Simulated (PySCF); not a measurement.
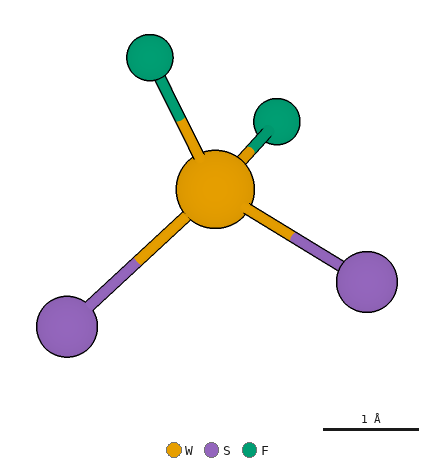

Starting structure of WS$_{2}$F$_{2}$. Style: ball-and-stick. Shown at a tilt.

The start comes from GFN2-xTB.

Level of theory: PySCF 2.14.0, density-fitted response routines, PBE0-D3(BJ)/def2-SVP geometry optimisation, gas phase.

```xyz
5

W    -0.0530    0.0001   -0.0398
S    -0.0438   -0.0184    2.1323
S     1.9929    0.0125   -0.7699
F    -0.9526    1.4693   -0.6485
F    -0.9434   -1.4636   -0.6740
```

**Predict the outcome.**

The energy falls by 3.50 kcal/mol in 5 geometry steps. Largest force component: 1.7 eV/Å at the start, 0.0037 eV/Å at the end. The largest moves after the best rigid fit, 0.12 Å, are those of F4 and F5. Largest moves by element: F 0.12 Å, S 0.09 Å, W 0.05 Å. Some distances before and after: W1–S3 2.172 → 2.115 Å, W1–S2 2.172 → 2.117 Å, W1–F4 1.827 → 1.851 Å. Bond angles that change, for instance: F4–W1–F5 106.8° → 116.2°, S2–W1–S3 109.4° → 107.1°.

Final geometry:

```xyz
5

W    -0.0932    0.0004   -0.0616
S    -0.0365   -0.0178    2.0545
S     1.9107    0.0118   -0.7379
F    -0.8956    1.5746   -0.6138
F    -0.8853   -1.5690   -0.6412
```

The end point in the same view:

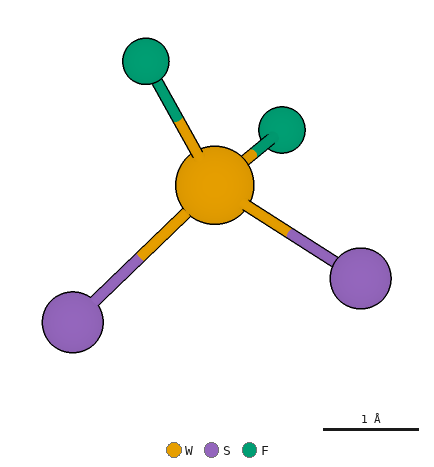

Cost: the PBE0-D3(BJ)/def2-SVP geometry optimisation behind this (5 atoms in its input) took 52 s on one thread (processor not recorded).
